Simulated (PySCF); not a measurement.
**Atomic calculation for Ge⁻**

System: Ge⁻, configuration 1s2 2s2 2p6 3s2 3p6 3d10 4s2 4p3, multiplicity 4.
Method: unrestricted PBE, x2c-QZVPPall plus 1 even-tempered diffuse shell per l, spin-free X2C-1e, Gaussian nucleus (PySCF).

**Input file**
```python
from pyscf import gto, scf, dft, mp, cc
import basis_set_exchange as bse
mol = gto.M(atom="Ge 0 0 0", charge=-1, spin=3, symmetry="D2h",
            basis=gto.basis.parse(bse.get_basis("x2c-QZVPPall", elements=["Ge"], fmt="nwchem", augment_diffuse=1)),
            nucmod="G")
mf = dft.UKS(mol, xc="PBE").sfx2c1e()
mf.irrep_nelec = {'Ag': (6, 6), 'B1g': (1, 1), 'B2g': (1, 1), 'B3g': (1, 1), 'B1u': (3, 2), 'B2u': (3, 2), 'B3u': (3, 2)}
mf.kernel()
```

The script is an equivalent of what the driver set up; the driver started from orbitals of its own, so the log can be shorter than this script's would be, and it computed the properties (radii, ⟨L²⟩, response) afterwards. It held the occupations shell by shell, which the script's counts by irreducible representation don't always enforce.

**The program's output (extracts)**
```
damping factor = 0
level_shift factor = 0
DIIS = <class 'pyscf.scf.diis.CDIIS'>
diis_start_cycle = 1
diis_space = 10
diis_damp = 0
SCF conv_tol = 1e-09
SCF conv_tol_grad = None
number electrons alpha = 18  beta = 15
XC functionals = PBE
    J. P. Perdew, K. Burke, and M. Ernzerhof.,  Phys. Rev. Lett. 77, 3865 (1996)
    J. P. Perdew, K. Burke, and M. Ernzerhof.,  Phys. Rev. Lett. 78, 1396 (1997)
    J. P. Perdew, K. Burke, and M. Ernzerhof.,  Phys. Rev. Lett. 77, 3865 (1996)
    J. P. Perdew, K. Burke, and M. Ernzerhof.,  Phys. Rev. Lett. 78, 1396 (1997)
cycle= 1 E= -2098.55417872449  delta_E= -0.0279  |g|= 0.191  |ddm|= 0.276
cycle= 2 E= -2098.54735561518  delta_E= 0.00682  |g|= 0.33  |ddm|= 0.121
cycle= 3 E= -2098.55800431171  delta_E= -0.0106  |g|= 0.0105  |ddm|= 0.0929
cycle= 4 E= -2098.5579868928  delta_E= 1.74e-05  |g|= 0.00889  |ddm|= 0.0379
cycle= 5 E= -2098.55806243518  delta_E= -7.55e-05  |g|= 0.000296  |ddm|= 0.0197
cycle= 6 E= -2098.55806250048  delta_E= -6.53e-08  |g|= 1.22e-05  |ddm|= 0.000636
cycle= 7 E= -2098.55806250053  delta_E= -5e-11  |g|= 2.55e-07  |ddm|= 3.71e-05
converged SCF energy = -2098.55806250053  <S^2> = 3.7506655  2S+1 = 4.0003327
```

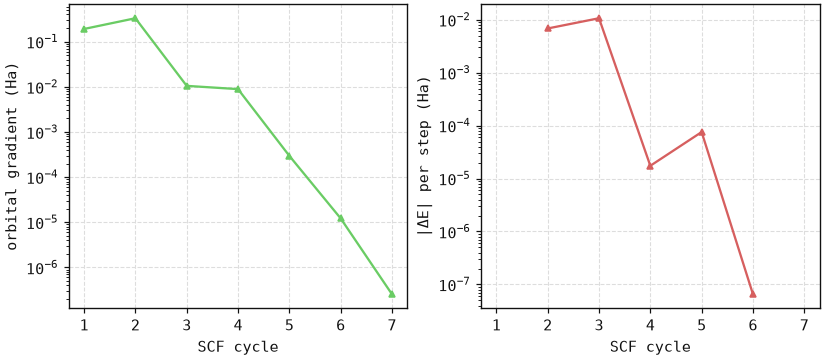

Convergence: orbital gradient and change of the energy from step to step (the smallest changes aren't drawn) against the SCF cycle. The residual falls almost steadily, with no more than small rises or pauses. It goes from 0.19 to 2.6×10⁻⁷ in 7 steps.

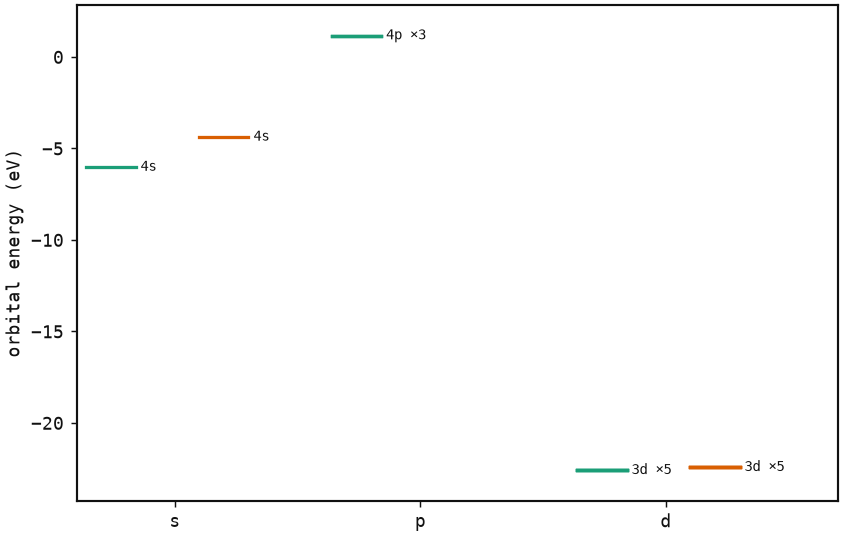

Orbital energies of the mean field, from the top down to −22.6 eV, by angular momentum, α spin at the left of each column and β at the right; ×n counts the orbitals under one label. The highest filled orbital is 4p α at 1.15 eV, the lowest empty one p β at 2.79 eV. A filled level above zero isn't a property of the atom (see the remarks).

**Summary**

- outcome: converged; a filled orbital lies above zero
- total energy: −2098.5581 hartree
- ⟨S²⟩: 3.751
- SCF iterations: 7
- hardware: 1 CPU thread, shared host
- CPU time: 1.6 s (integrals apart)

**Remarks**

The highest filled orbital (4p, 1.15 eV) lies above zero. That is common for anions, where the functional's self-interaction leaves the outer electrons unbound; only the finite basis holds them, so such levels depend on it.
